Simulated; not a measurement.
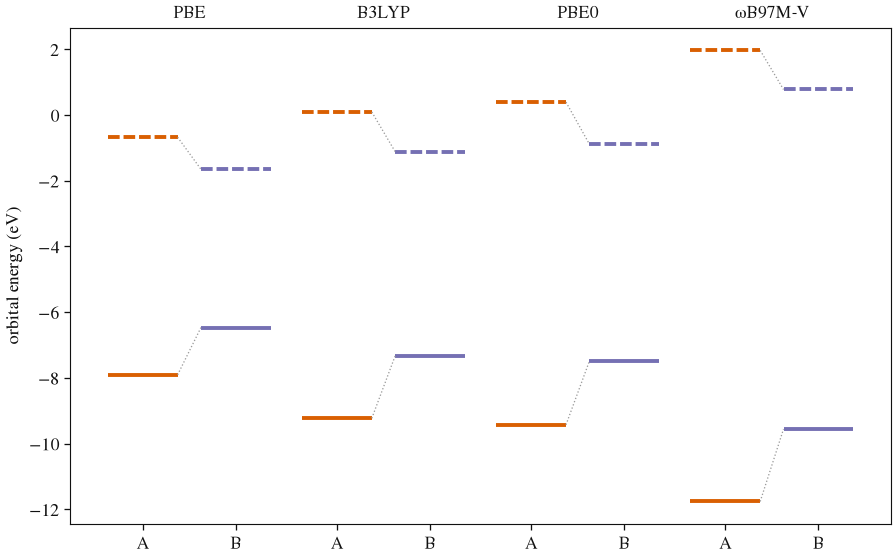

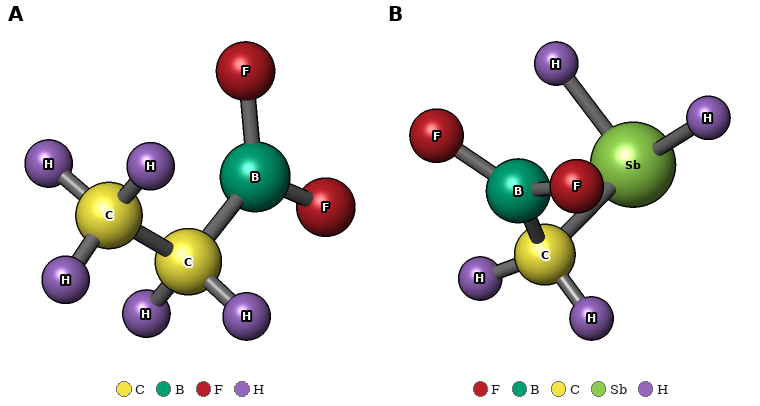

One change: A, C₂H₅BF₂ (SMILES CCB(F)F), becomes B, CH₄BF₂Sb (SMILES FB(F)[CH2][SbH2]). CH₃ on C is replaced by SbH₂. HOMO (solid) and LUMO (dashed) computed in def2-TZVPP at PBE0-D4/def2-TZVP geometries, both minima by their frequencies, gas phase. Empty levels above zero depend strongly on the basis.

Q: What does the change do to HOMO and LUMO?

A: PBE: the HOMO rises by 1.44 eV, the LUMO falls by 0.98 eV, and the separation goes from 7.23 to 4.82 eV. B3LYP: the HOMO rises by 1.90 eV, the LUMO falls by 1.21 eV, and the separation goes from 9.32 to 6.22 eV. PBE0: the HOMO rises by 1.93 eV, the LUMO falls by 1.27 eV, and the separation goes from 9.82 to 6.61 eV. ωB97M-V: the HOMO rises by 2.20 eV, the LUMO falls by 1.19 eV, and the separation goes from 13.73 to 10.34 eV.

Q: Do the functionals agree on the effect?

A: They agree on the direction for both levels; the HOMO shift lies between 1.44 and 2.20 eV and the LUMO shift between −1.27 and −0.98 eV, while the separations themselves differ by up to 6.5 eV between functionals.

Caveats: core potentials past krypton; spin-orbit coupling is left out, and with Sb it can shift these values; one conformer of each flexible molecule.
